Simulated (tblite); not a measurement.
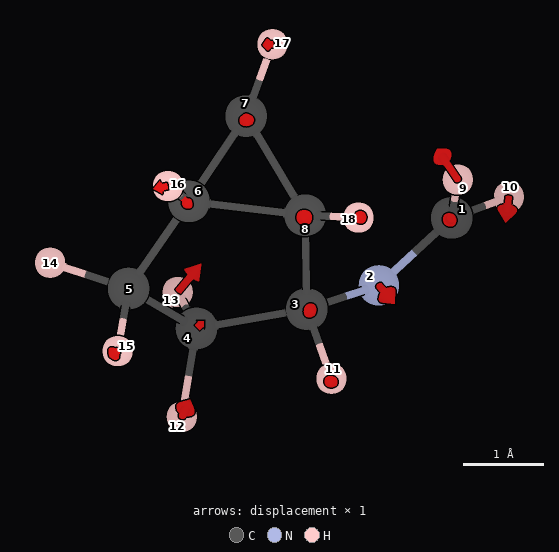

A relaxation of C₇H₁₀N (multiplicity 2). The starting structure is drawn; red arrows show the displacements, at their true length. The two geometries are superimposed by the best rigid fit.

A ball-and-stick model, seen from a free direction.

All numbers below come from GFN2-xTB geometry optimisation, gas phase in tblite. 

Atoms of which element are displaced furthest, and by how much?

Answer. Hydrogen: up to 0.83 Å, against 0.46 Å for nitrogen.

Describe the change and its energy.

Answer. The atom that moves furthest after the best rigid fit is H9 (0.83 Å). Largest moves by element: H 0.83 Å, N 0.46 Å, C 0.28 Å. Among the contacts that change: C3–C4 1.491 → 1.541 Å, C4–H12 1.137 → 1.088 Å, C7–C8 1.507 → 1.459 Å, C7–H17 1.114 → 1.070 Å. Among the angles between lasting bonds that change: C8–C7–H17 113.5° → 129.5°, C6–C7–H17 118.4° → 129.6°, C6–C8–H18 114.1° → 124.4°. Among other motions, torsion angles change about N2–C3 by about 40°. The energy falls by 0.844 eV in 89 geometry steps.

Time and hardware: the GFN2-xTB geometry optimisation behind this (18 atoms in its input) needed 0.43 s of wall time on one thread of Arm Neoverse V2, with a peak memory of 0.18 GiB. The host was shared with other jobs.
